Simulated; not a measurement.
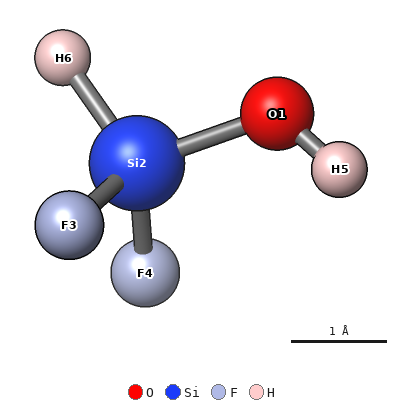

Fig. 1: The structure (ball-and-stick view, seen at a tilt; atoms are numbered from 1 in the order of the input). Bond lengths as drawn: F–Si 1.58 Å, H–O 0.95 Å, H–Si 1.45 Å and O–Si 1.61 Å.

# Frequency calculation of SiH2OF2

System: SiH2OF2.
Method: HF/6-31G*, RHF.

The geometry was optimised with HF/6-31G*. Figures and captions count atoms from 1; the log counts them from 0 in places.

### Input file
```yaml
basis:
  gaussian: {orbitals: "6-31G*"}
crystal:
  periodic: [false, false, false]
  atoms:
    - {symbol: O, position_ang: [0.023717, 1.132645, -0.560636]}
    - {symbol: Si, position_ang: [0.126205, -0.234670, 0.291788]}
    - {symbol: F, position_ang: [0.727850, -1.396840, -0.592021]}
    - {symbol: F, position_ang: [-1.310491, -0.734166, 0.716199]}
    - {symbol: H, position_ang: [-0.476301, 1.177174, -1.363845]}
    - {symbol: H, position_ang: [0.951121, -0.008045, 1.462415]}
hamiltonian: {xc: hf}
phonons: {temperatures: {t_min: 298.15, t_max: 298.15, t_step: 1}}
```

Run as:
```bash
dft run run.yaml --threads 1 --pin off --max-ram 3480MiB --events-out events.jsonl --progress --plain --runs-dir runs
```

### The program's output
```
Functional definition: HF
  name "HF"
  exchange = exact_x
  correlation = 0
648 factors; integrals over basis functions are off by at most 3.4e-4 eV
mean field evaluation 1: about -15344.2878 eV, gradient 4.2e1 eV
mean field evaluation 2: about -15344.3350 eV, gradient 4.2e1 eV
mean field evaluation 4: about -15347.3208 eV, gradient 2.0e0 eV
mean field evaluation 8: about -15347.3366 eV, gradient 1.3e-1 eV
mean field -15347.33662483 eV, -564.0042181642 hartree, gradient 1.1e-5 eV, S^2 0.000000; 0 other end points of the search recorded, 0 dependent functions left out
the calculation of the forces begins
reference -15347.33662483 eV, -564.0042181642 hartree; 21, 21 occupied and 47, 47 virtual orbitals, 648 factors
these checks for a lower state are left out or cut short: stability, starts, cluster_reference, orbital_swaps, neighbouring_geometries, increment
648 factors; integrals over basis functions are off by at most 3.4e-4 eV
mean field evaluation 16: about -15347.3366 eV, gradient 1.5e-4 eV
mean field -15347.33656102 eV, -564.0042158193 hartree, gradient 8.3e-7 eV, S^2 0.000000; 0 other end points of the search recorded, 0 dependent functions left out
[... from here on the field's lines of each further geometry are left out, up to the last ...]
the calculation of the forces begins
reference -15347.33657408 eV, -564.0042162989 hartree; 21, 21 occupied and 47, 47 virtual orbitals, 648 factors
these checks for a lower state are left out or cut short: stability, starts, cluster_reference, orbital_swaps, neighbouring_geometries, increment
648 factors; integrals over basis functions are off by at most 3.4e-4 eV
mean field evaluation 224: about -15347.3366 eV, gradient 5.0e-2 eV
mean field -15347.33657412 eV, -564.0042163005 hartree, gradient 6.8e-7 eV, S^2 0.000000; 0 other end points of the search recorded, 0 dependent functions left out
the calculation of the forces begins
reference -15347.33657412 eV, -564.0042163005 hartree; 21, 21 occupied and 47, 47 virtual orbitals, 648 factors
Total energy: -15347.33662483 eV, -564.0042181642 hartree
Atom 0 at     0.023717     1.132645    -0.560636 Å, force     0.000553    -0.001490     0.001320 eV/Å
Atom 1 at     0.126205    -0.234670     0.291788 Å, force     0.000099     0.001651    -0.000581 eV/Å
Atom 2 at     0.727850    -1.396840    -0.592021 Å, force     0.000255     0.000051    -0.000333 eV/Å
Atom 3 at    -1.310491    -0.734166     0.716199 Å, force    -0.000382     0.000194     0.000011 eV/Å
Atom 4 at    -0.476301     1.177174    -1.363845 Å, force    -0.000460    -0.000293    -0.000365 eV/Å
Atom 5 at     0.951121    -0.008045     1.462415 Å, force    -0.000066    -0.000113    -0.000053 eV/Å
Dipole moment:    -0.030960     0.179846    -0.139959 e Å
Vibrations: 169.79 332.46 370.60 421.84 837.46 914.07 923.97 965.28 1047.37 1059.40 2548.36 4136.79 cm⁻¹, zero-point energy 0.850989 eV
```

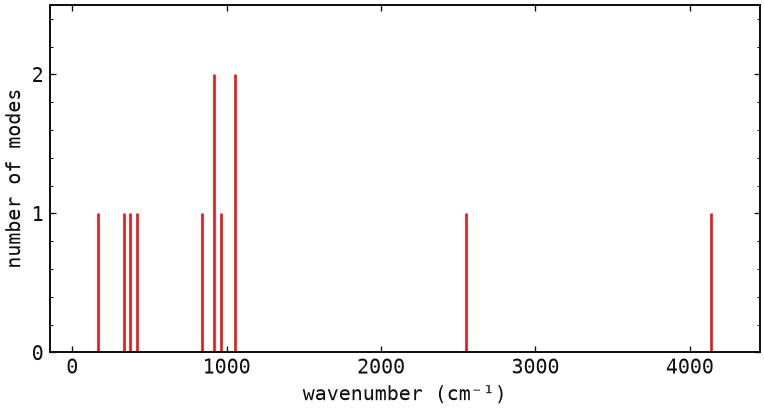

Fig. 2: Harmonic vibrational wavenumbers from the force constants; neighbouring modes closer than 18 cm⁻¹ are counted in one stick. 12 modes from 170 to 4137 cm⁻¹, none imaginary.

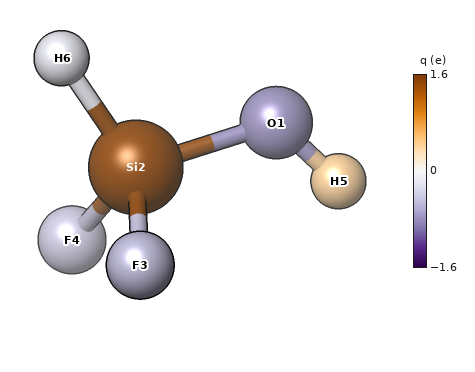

Fig. 3: Mulliken charges, as the colour of each atom (ball-and-stick view, seen at a tilt; atoms are numbered from 1 in the order of the input; Mulliken charges depend strongly on the basis). By element: O −0.84, Si +1.49, F −0.49 and H −0.15 to +0.48 e.

### Summary

```tsv
quantity	value
outcome	converged
total energy	−564.004218 hartree
basis functions	68
largest force	0.002 eV/Å
zero-point energy	0.031273 hartree
dipole moment	1.10 D
wavenumbers, lowest and highest	170 and 4137 cm⁻¹
hardware	1 thread of Arm Neoverse V1, 24 GiB of memory available, shared host
wall time	25 s
peak memory	0.094 GiB
```
